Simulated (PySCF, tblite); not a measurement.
# H₂S: changes of charge

What do calculations give for the changes of charge of H₂S (`S`)?

Computed with tblite 0.8.0 and PySCF 2.14.0 and routines of our own; the level stands in each step. Atoms count from 0.

## (1) The starting structure

3 atoms, charge 0, multiplicity 1; geometry from: start built from the parent or by distance geometry.

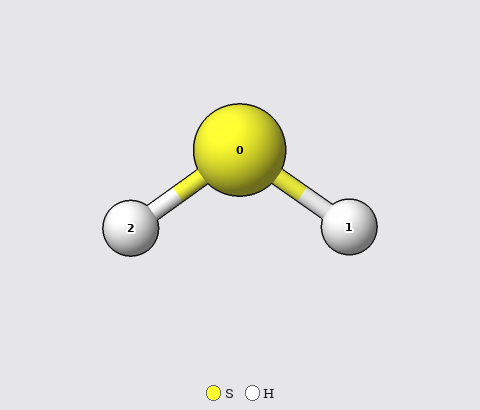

The starting geometry (sulfur yellow, hydrogen white).

## (2) Geometry optimisation with GFN2-xTB

What the job is given:

```
{"job": {"kind": "relax", "xc": "GFN2-xTB", "basis": "xTB"}, "charge": 0, "multiplicity": 1}
S      0.010300     0.542900    -0.005300
H     -1.144000    -0.268000    -0.023000
H      1.156600    -0.280000     0.003200
```

The run is started by

```
> OMP_NUM_THREADS=1 python redox_run.py task.json out
```

One launch serves the whole session: the jobs run in the order shown.

The log of the run:

```text
step      E/eV     max force
  0    -115.51192    1.630
  1    -115.58264    1.365
  2    -115.71437    2.042
  3    -115.76233    1.028
  4    -115.80560    0.271
  5    -115.81843    0.140
  6    -115.81919    0.047
  7    -115.81925    0.001
```

Step by step:

```
step  energy from step 0 (eV)  largest force (eV/Å)
   0                   0.0000                1.6300
   1                  -0.0707                1.3653
   2                  -0.2024                2.0420
   3                  -0.2504                1.0280
   4                  -0.2937                0.2712
   5                  -0.3065                0.1400
   6                  -0.3073                0.0470
   7                  -0.3073                0.0010
```

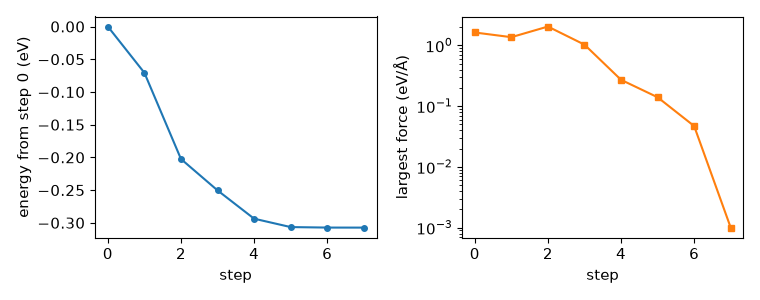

Energy and force, step by step.

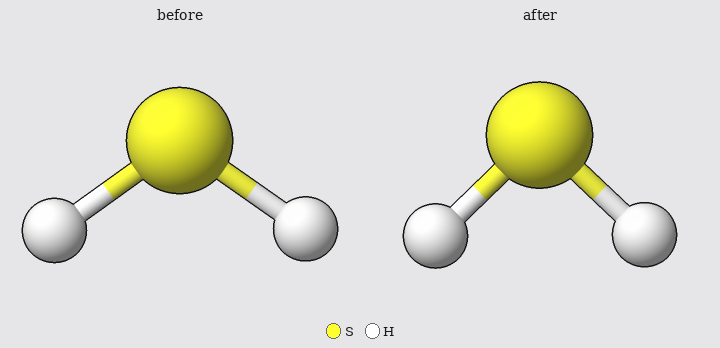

The geometry before (left) and after (right).

Close pairs (by a distance rule), those that changed most:

| bond | before (Å) | after (Å) | change (Å) |
| --- | --- | --- | --- |
| S0–H2 | 1.411 | 1.327 | -0.084 |
| S0–H1 | 1.411 | 1.327 | -0.084 |

The end geometry stands in the next job.

## (3) Vibrational analysis with GFN2-xTB

What the job is given:

```
{"job": {"kind": "ir", "xc": "GFN2-xTB", "basis": "xTB"}, "charge": 0, "multiplicity": 1}
S      0.010768     0.610692    -0.004896
H     -0.951249    -0.302947    -0.021011
H      0.963442    -0.312820     0.000800
```

The log of the run:

```text
mode    cm-1     km/mol
  1    1157.8      4.06
  2    2476.2     75.33
  3    2481.1    125.60
ZPE 36.576  H(298)-E 46.545  G(298)-E -14.710 kJ/mol  S 205.45 J/(mol K)
```

Which atoms move in the most intense modes:

| cm⁻¹ | km/mol | atoms |
| --- | --- | --- |
| 1158 | 4.1 | H1 48 %, H2 48 % |
| 2476 | 75.3 | H2 49 %, H1 48 % |
| 2481 | 125.6 | H1 49 %, H2 48 % |

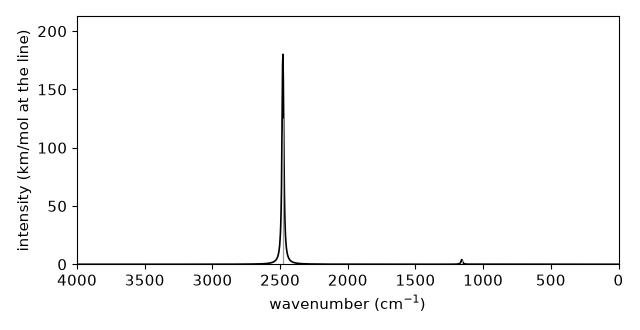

The infrared spectrum from these modes, unscaled. Lines are broadened to a width of 14 cm⁻¹ (Lorentzian).

## (4) Optimising the geometry at PBE0-D3(BJ)/ma-def2-SVP

What the job is given:

```
{"job": {"xc": "PBE0", "basis": "ma-def2-SVP", "d3": "d3bj", "grid": 1, "kind": "geom"}, "charge": 0, "multiplicity": 1}
S      0.010768     0.610692    -0.004896
H     -0.951249    -0.302947    -0.021011
H      0.963442    -0.312820     0.000800
```

The log of the run:

```text
step   0  E = -399.12577825  max force = 0.016540
step   1  E = -399.12625592  max force = 0.004578
step   2  E = -399.12629534  max force = 0.000259
step   3  E = -399.12629545  max force = 0.000004
optimisation converged
```

Wall time 0.89 s (1 thread of Arm Neoverse V1, shared host).

The steps of the relaxation:

```
step  energy from step 0 (eV)  largest force component (eV/Å)
   0                   0.0000                          0.8505
   1                  -0.0130                          0.2354
   2                  -0.0141                          0.0133
   3                  -0.0141                          0.0002
```

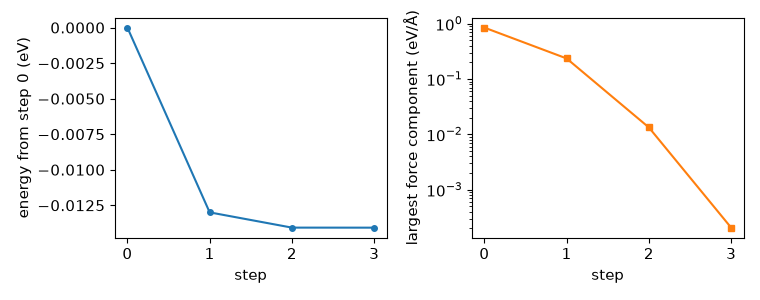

Energy and force, step by step.

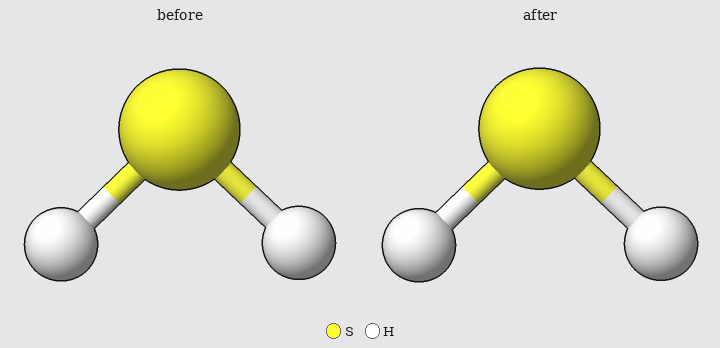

Before and after, at one scale.

Distances of close pairs at the start and the end, largest changes first:

```csv
bond,before (Å),after (Å),change (Å)
S0–H1,1.327,1.349,+0.022
S0–H2,1.327,1.349,+0.022
```

The next job starts from the end point, and lists it.

| at the end point | value |
| --- | --- |
| point group (found at 0.08 Å tolerance) | C2v |
| rotational constants (GHz, main isotopes) | 306.2, 263.9, 141.7 |
| dipole moment (D) | 1.47 |

## (5) Harmonic vibrations (H₂S): PBE0-D3(BJ)/ma-def2-SVP

What the job is given:

```
{"job": {"xc": "PBE0", "basis": "ma-def2-SVP", "d3": "d3bj", "grid": 2, "kind": "hessian"}, "charge": 0, "multiplicity": 1}
S      0.010795     0.620143    -0.004577
H     -0.968442    -0.307915    -0.020355
H      0.980724    -0.317757     0.000111
```

The log of the run:

```text
coarse grid: 2864 points
cycle   1  E = -399.0823631973  dE = -9.228e-02  |g| = 1.523e-01  |ddm| = 1.354e+00
cycle   2  E = -399.0851591102  dE = -2.796e-03  |g| = 1.406e-01  |ddm| = 4.028e-01
cycle   3  E = -399.0914268109  dE = -6.268e-03  |g| = 4.839e-03  |ddm| = 1.838e-01
cycle   4  E = -399.0914328781  dE = -6.067e-06  |g| = 1.519e-03  |ddm| = 6.965e-03
final grid: 22496 points
cycle   5  E = -399.1263007033  dE = -5.237e-06  |g| = 3.625e-03  |ddm| = 1.626e-02
cycle   6  E = -399.1263017878  dE = -1.084e-06  |g| = 3.039e-03  |ddm| = 8.550e-03
cycle   7  E = -399.1263044738  dE = -2.686e-06  |g| = 1.508e-04  |ddm| = 4.083e-03
cycle   8  E = -399.1263044817  dE = -7.869e-09  |g| = 1.050e-05  |ddm| = 1.742e-04
cycle   9  E = -399.1263044817  dE = -3.740e-11  |g| = 1.044e-06  |ddm| = 1.203e-05
converged SCF energy = -399.1263044817

mode    cm-1
  1    1183.6
  2    2725.8
  3    2749.6
ZPE 39.830  H(298)-E 49.793  G(298)-E -11.580 kJ/mol  S 205.84 J/(mol K)
```

Wall time 2.5 s (1 thread of Arm Neoverse V1, shared host).

Zero-point energy 39.83 kJ/mol (xTB gave 36.58).

## (6) Single point (H₂S): CAM-B3LYP-D3(BJ)/ma-def2-TZVP

Geometry: PBE0-D3(BJ)/ma-def2-SVP.

What the job is given:

```
{"job": {"kind": "sp", "xc": "CAM-B3LYP", "basis": "ma-def2-TZVP", "d3": "d3bj", "grid": 2}, "charge": 0, "multiplicity": 1}
S      0.010795     0.620143    -0.004577
H     -0.968442    -0.307915    -0.020355
H      0.980724    -0.317757     0.000111
```

The log of the run:

```text
coarse grid: 2864 points
cycle   1  E = -399.4030680237  dE = -1.246e-01  |g| = 1.811e-01  |ddm| = 1.022e+00
cycle   2  E = -399.4114442791  dE = -8.376e-03  |g| = 1.319e-01  |ddm| = 3.027e-01
cycle   3  E = -399.4160437163  dE = -4.599e-03  |g| = 1.592e-02  |ddm| = 1.167e-01
cycle   4  E = -399.4160846760  dE = -4.096e-05  |g| = 3.586e-03  |ddm| = 1.188e-02
cycle   5  E = -399.4160898789  dE = -5.203e-06  |g| = 7.611e-04  |ddm| = 4.857e-03
final grid: 22496 points
cycle   6  E = -399.4142057721  dE = -1.481e-06  |g| = 8.138e-04  |ddm| = 2.445e-03
cycle   7  E = -399.4142058230  dE = -5.095e-08  |g| = 4.098e-04  |ddm| = 6.150e-04
cycle   8  E = -399.4142058474  dE = -2.443e-08  |g| = 4.351e-05  |ddm| = 2.623e-04
cycle   9  E = -399.4142058480  dE = -5.704e-10  |g| = 1.269e-05  |ddm| = 5.931e-05
converged SCF energy = -399.4142058480
```

It took 0.34 s on 1 thread of Arm Neoverse V1, shared host.

## (7) Single point (H2S+ (doublet)): CAM-B3LYP-D3(BJ)/ma-def2-TZVP

Geometry: PBE0-D3(BJ)/ma-def2-SVP, that of another charge or spin state.

What the job is given:

```
{"job": {"kind": "sp", "xc": "CAM-B3LYP", "basis": "ma-def2-TZVP", "d3": "d3bj", "grid": 2}, "charge": 1, "multiplicity": 2}
S      0.010795     0.620143    -0.004577
H     -0.968442    -0.307915    -0.020355
H      0.980724    -0.317757     0.000111
```

The log of the run:

```text
final grid: 22496 points
cycle   1  E = -399.0223476611  dE = -3.462e-02  |g| = 1.619e-01  |ddm| = 4.440e-01
cycle   2  E = -399.0288451084  dE = -6.497e-03  |g| = 9.989e-02  |ddm| = 2.312e-01
cycle   3  E = -399.0316041827  dE = -2.759e-03  |g| = 4.402e-03  |ddm| = 7.280e-02
cycle   4  E = -399.0316201319  dE = -1.595e-05  |g| = 1.434e-03  |ddm| = 5.048e-03
cycle   5  E = -399.0316225907  dE = -2.459e-06  |g| = 3.850e-04  |ddm| = 2.282e-03
cycle   6  E = -399.0316227723  dE = -1.815e-07  |g| = 1.328e-04  |ddm| = 5.343e-04
cycle   7  E = -399.0316228027  dE = -3.038e-08  |g| = 3.541e-05  |ddm| = 2.428e-04
cycle   8  E = -399.0316228056  dE = -2.881e-09  |g| = 7.048e-06  |ddm| = 8.483e-05
converged SCF energy = -399.0316228056
```

Wall time 0.65 s (1 thread of Arm Neoverse V1, shared host).

## (8) Relaxing the molecule with GFN2-xTB

This step treats H₂S+ (doublet), labelled `[SH2+]` (the label fixes atoms and charge, not where charge and spin sit).

What the job is given:

```
{"job": {"kind": "relax", "xc": "GFN2-xTB", "basis": "xTB"}, "charge": 1, "multiplicity": 2}
S      0.027000     0.614000    -0.009900
H     -0.979200    -0.299300    -0.043400
H      0.998200    -0.325400     0.003300
```

The log of the run:

```text
step      E/eV     max force
  0    -100.82083    0.260
  1    -100.82218    0.116
  2    -100.82253    0.006
```

Step by step:

| step | energy from step 0 (eV) | largest force (eV/Å) |
| --- | --- | --- |
| 0 | 0.0000 | 0.2595 |
| 1 | -0.0014 | 0.1156 |
| 2 | -0.0017 | 0.0061 |

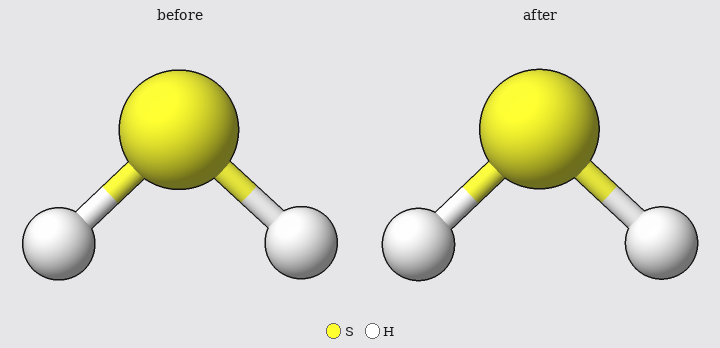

The geometry before (left) and after (right).

Close pairs (by a distance rule), those that changed most:

```csv
bond,before (Å),after (Å),change (Å)
S0–H2,1.351,1.364,+0.012
S0–H1,1.359,1.364,+0.004
```

The final coordinates are the input of the step that follows.

## (9) Vibrational analysis with GFN2-xTB

What the job is given:

```
{"job": {"kind": "ir", "xc": "GFN2-xTB", "basis": "xTB"}, "charge": 1, "multiplicity": 2}
S      0.024282     0.620165    -0.009859
H     -0.980650    -0.300947    -0.043423
H      1.002407    -0.329822     0.003355
```

The log of the run:

```text
mode    cm-1     km/mol
  1    1057.3      0.02
  2    2243.5      8.09
  3    2244.5     16.08
ZPE 33.168  H(298)-E 43.163  G(298)-E -20.044 kJ/mol  S 212.00 J/(mol K)
```

The strongest bands and the atoms that carry them (share of the mass-weighted mode):

| cm⁻¹ | km/mol | atoms |
| --- | --- | --- |
| 2244 | 8.1 | H1 57 %, H2 40 % |
| 2244 | 16.1 | H2 57 %, H1 40 % |

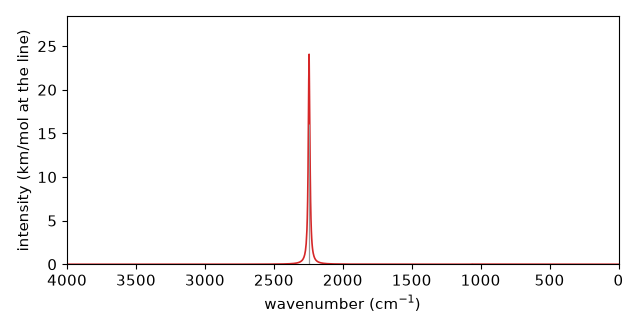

The infrared spectrum from these modes, unscaled. Lines are broadened to a width of 14 cm⁻¹ (Lorentzian).

## (10) Optimising the geometry at PBE0-D3(BJ)/ma-def2-SVP

This step treats H2S+ (doublet), labelled `[SH2+]` (the label fixes atoms and charge, not where charge and spin sit).

What the job is given:

```
{"job": {"xc": "PBE0", "basis": "ma-def2-SVP", "d3": "d3bj", "grid": 1, "kind": "geom"}, "charge": 1, "multiplicity": 2}
S      0.024282     0.620165    -0.009859
H     -0.980650    -0.300947    -0.043423
H      1.002407    -0.329822     0.003355
```

The log of the run:

```text
step   0  E = -398.74419263  max force = 0.004679
step   1  E = -398.74423354  max force = 0.001750
step   2  E = -398.74423951  max force = 0.000024
optimisation converged
```

Wall time 0.78 s (1 thread of Arm Neoverse V1, shared host).

The steps of the relaxation:

```csv
step,energy from step 0 (eV),largest force component (eV/Å)
0,0.0000,0.2406
1,-0.0011,0.0900
2,-0.0013,0.0012
```

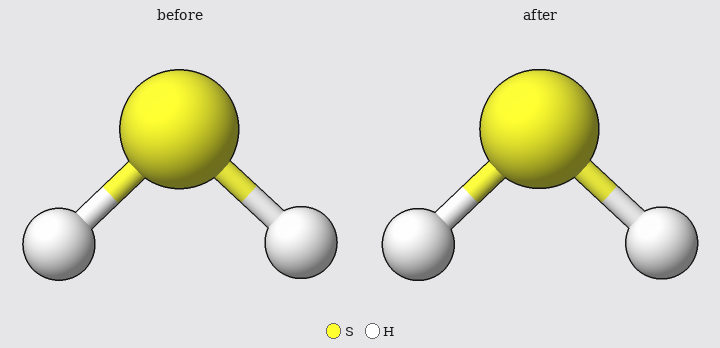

The geometry before (left) and after (right).

Distances of close pairs at the start and the end, largest changes first:

```
 bond  before (Å)  after (Å)  change (Å)
S0–H2       1.364      1.371      +0.007
S0–H1       1.364      1.371      +0.007
```

The next job starts from the end point, and lists it.

| at the end point | value |
| --- | --- |
| point group (found at 0.08 Å tolerance) | C2v |
| rotational constants (GHz, main isotopes) | 301.2, 252.1, 137.3 |
| ⟨S²⟩ | 0.755 |

## (11) Harmonic vibrations (H₂S+ (doublet), [SH2+]): PBE0-D3(BJ)/ma-def2-SVP

What the job is given:

```
{"job": {"xc": "PBE0", "basis": "ma-def2-SVP", "d3": "d3bj", "grid": 2, "kind": "hessian"}, "charge": 1, "multiplicity": 2}
S      0.023647     0.623494    -0.009491
H     -0.985653    -0.303600    -0.041063
H      1.008102    -0.330402     0.000711
```

The log of the run:

```text
coarse grid: 2864 points
cycle   1  E = -398.6828528571  dE =  2.867e-01  |g| = 1.777e-01  |ddm| = 1.027e+00
cycle   2  E = -398.7041490355  dE = -2.130e-02  |g| = 9.326e-02  |ddm| = 3.897e-01
cycle   3  E = -398.7089002191  dE = -4.751e-03  |g| = 1.137e-02  |ddm| = 1.441e-01
cycle   4  E = -398.7089890737  dE = -8.885e-05  |g| = 4.681e-03  |ddm| = 1.797e-02
cycle   5  E = -398.7090062922  dE = -1.722e-05  |g| = 9.803e-04  |ddm| = 6.572e-03
cycle   6  E = -398.7090074533  dE = -1.161e-06  |g| = 2.137e-04  |ddm| = 1.743e-03
final grid: 22496 points
cycle   7  E = -398.7442454240  dE = -5.656e-06  |g| = 1.812e-03  |ddm| = 1.020e-02
cycle   8  E = -398.7442464320  dE = -1.008e-06  |g| = 1.261e-03  |ddm| = 4.145e-03
cycle   9  E = -398.7442473804  dE = -9.484e-07  |g| = 8.505e-05  |ddm| = 1.763e-03
cycle  10  E = -398.7442473897  dE = -9.280e-09  |g| = 3.749e-05  |ddm| = 1.451e-04
cycle  11  E = -398.7442473924  dE = -2.722e-09  |g| = 5.772e-06  |ddm| = 1.070e-04
cycle  12  E = -398.7442473925  dE = -7.725e-11  |g| = 6.259e-07  |ddm| = 2.066e-05
converged SCF energy = -398.7442473925

mode    cm-1
  1    1157.6
  2    2595.1
  3    2608.5
ZPE 38.048  H(298)-E 48.016  G(298)-E -15.197 kJ/mol  S 212.02 J/(mol K)
```

Wall time 3.2 s (1 thread of Arm Neoverse V1, shared host).

Zero-point energy 38.05 kJ/mol (xTB gave 33.17).

## (12) Single point (H2S): CAM-B3LYP-D3(BJ)/ma-def2-TZVP

Geometry: PBE0-D3(BJ)/ma-def2-SVP, that of another charge or spin state.

What the job is given:

```
{"job": {"kind": "sp", "xc": "CAM-B3LYP", "basis": "ma-def2-TZVP", "d3": "d3bj", "grid": 2}, "charge": 0, "multiplicity": 1}
S      0.023647     0.623494    -0.009491
H     -0.985653    -0.303600    -0.041063
H      1.008102    -0.330402     0.000711
```

The log of the run:

```text
coarse grid: 2864 points
cycle   1  E = -399.4013969305  dE = -1.462e-01  |g| = 1.850e-01  |ddm| = 1.015e+00
cycle   2  E = -399.4100585214  dE = -8.662e-03  |g| = 1.360e-01  |ddm| = 3.067e-01
cycle   3  E = -399.4150209314  dE = -4.962e-03  |g| = 1.664e-02  |ddm| = 1.213e-01
cycle   4  E = -399.4150640511  dE = -4.312e-05  |g| = 3.714e-03  |ddm| = 1.221e-02
cycle   5  E = -399.4150695294  dE = -5.478e-06  |g| = 7.868e-04  |ddm| = 4.963e-03
final grid: 22496 points
cycle   6  E = -399.4133267609  dE = -1.601e-06  |g| = 8.440e-04  |ddm| = 2.686e-03
cycle   7  E = -399.4133268169  dE = -5.601e-08  |g| = 4.604e-04  |ddm| = 7.030e-04
cycle   8  E = -399.4133268479  dE = -3.094e-08  |g| = 4.502e-05  |ddm| = 3.122e-04
cycle   9  E = -399.4133268485  dE = -6.590e-10  |g| = 1.487e-05  |ddm| = 6.573e-05
converged SCF energy = -399.4133268485
```

Run time: 0.31 s. Hardware: 1 thread of Arm Neoverse V1, shared host.

## (13) Single point (H₂S+ (doublet), [SH2+]): CAM-B3LYP-D3(BJ)/ma-def2-TZVP

Geometry: PBE0-D3(BJ)/ma-def2-SVP.

What the job is given:

```
{"job": {"kind": "sp", "xc": "CAM-B3LYP", "basis": "ma-def2-TZVP", "d3": "d3bj", "grid": 2}, "charge": 1, "multiplicity": 2}
S      0.023647     0.623494    -0.009491
H     -0.985653    -0.303600    -0.041063
H      1.008102    -0.330402     0.000711
```

The log of the run:

```text
final grid: 22496 points
cycle   1  E = -399.0217936560  dE = -3.458e-02  |g| = 1.651e-01  |ddm| = 4.465e-01
cycle   2  E = -399.0285718838  dE = -6.778e-03  |g| = 1.035e-01  |ddm| = 2.379e-01
cycle   3  E = -399.0316280286  dE = -3.056e-03  |g| = 4.475e-03  |ddm| = 7.632e-02
cycle   4  E = -399.0316445931  dE = -1.656e-05  |g| = 1.466e-03  |ddm| = 5.133e-03
cycle   5  E = -399.0316472306  dE = -2.638e-06  |g| = 4.065e-04  |ddm| = 2.340e-03
cycle   6  E = -399.0316474472  dE = -2.166e-07  |g| = 1.476e-04  |ddm| = 5.794e-04
cycle   7  E = -399.0316474878  dE = -4.054e-08  |g| = 4.085e-05  |ddm| = 2.831e-04
cycle   8  E = -399.0316474918  dE = -4.016e-09  |g| = 7.936e-06  |ddm| = 1.029e-04
converged SCF energy = -399.0316474918
```

Run time: 0.65 s. Hardware: 1 thread of Arm Neoverse V1, shared host.

## (14) Single point (H₂S− (doublet)): CAM-B3LYP-D3(BJ)/ma-def2-TZVP

Geometry: PBE0-D3(BJ)/ma-def2-SVP, that of another charge or spin state.

What the job is given:

```
{"job": {"kind": "sp", "xc": "CAM-B3LYP", "basis": "ma-def2-TZVP", "d3": "d3bj", "grid": 2}, "charge": -1, "multiplicity": 2}
S      0.010795     0.620143    -0.004577
H     -0.968442    -0.307915    -0.020355
H      0.980724    -0.317757     0.000111
```

The log of the run:

```text
final grid: 22496 points
cycle   1  E = -399.3512821123  dE = -5.646e-03  |g| = 6.068e-02  |ddm| = 1.017e+00
cycle   2  E = -399.3526560212  dE = -1.374e-03  |g| = 4.329e-02  |ddm| = 2.880e-01
cycle   3  E = -399.3535495730  dE = -8.936e-04  |g| = 4.745e-03  |ddm| = 1.707e-01
cycle   4  E = -399.3537035837  dE = -1.540e-04  |g| = 3.230e-03  |ddm| = 1.297e-01
cycle   5  E = -399.3538948149  dE = -1.912e-04  |g| = 2.258e-03  |ddm| = 2.000e-01
cycle   6  E = -399.3540579306  dE = -1.631e-04  |g| = 1.066e-03  |ddm| = 2.845e-01
cycle   7  E = -399.3540875771  dE = -2.965e-05  |g| = 4.061e-04  |ddm| = 1.263e-01
cycle   8  E = -399.3540920281  dE = -4.451e-06  |g| = 1.126e-04  |ddm| = 6.079e-02
cycle   9  E = -399.3540922149  dE = -1.868e-07  |g| = 2.814e-05  |ddm| = 1.357e-02
cycle  10  E = -399.3540922192  dE = -4.329e-09  |g| = 6.499e-06  |ddm| = 2.093e-03
converged SCF energy = -399.3540922192
```

It took 0.79 s on 1 thread of Arm Neoverse V1, shared host.

(Continued in part 2 of 3.)
